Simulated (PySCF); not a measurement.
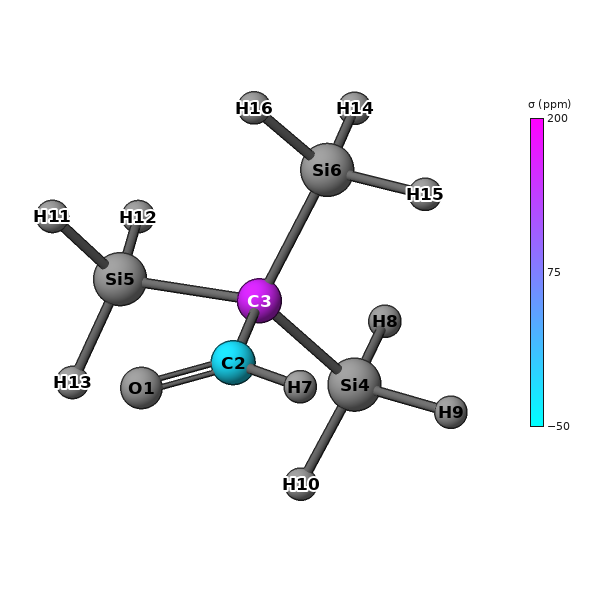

Atoms are coloured by their isotropic NMR shieldings (C only, the others grey). Computed geometry: GFN2-xTB optimisation. No frequency run is at hand to confirm it as a minimum. Properties computed with GIAO PBE0/pcSseg-1 NMR shielding, non-relativistic, gas phase (PySCF 2.14.0).

Give the isotropic NMR shieldings of the C atoms atom by atom.

```csv
atom,σ (ppm)
C2,−21.0
C3,161.0
```

The geometry is semi-empirical. Around Si such bond lengths and angles can be off by a tenth of an ångström or more and by several degrees, and values that hang on the shape move with them.

Time and hardware: the PBE0/pcSseg-1 NMR shielding run behind this (16 atoms in its input) took 30 s (wall time) on one thread of Intel Xeon Platinum 8488C, with a peak memory of 0.81 GiB. The host was shared with other jobs.
